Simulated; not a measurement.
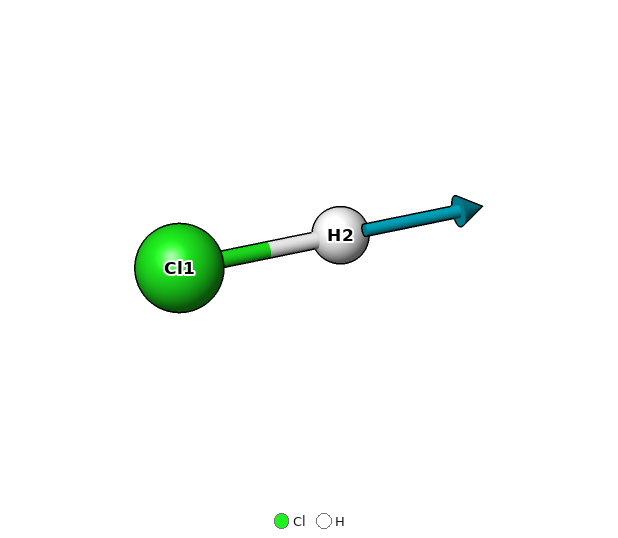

The arrows show one normal mode. Harmonic vibrations computed with RKS PBE0-D4/def2-TZVP at a stationary point of the same level.

### Describe the motion.

Mostly Cl–H stretching.

### At what wavenumber does it lie?

2998 cm⁻¹; it is mode 1 of 1 counted from the lowest.

Run time: the PBE0-D4/def2-TZVP vibrational analysis behind this (2 atoms in its input) took 1 s (wall time) on 8 threads of Intel Xeon at 2.6 GHz. The host was shared, and the program was a development build.
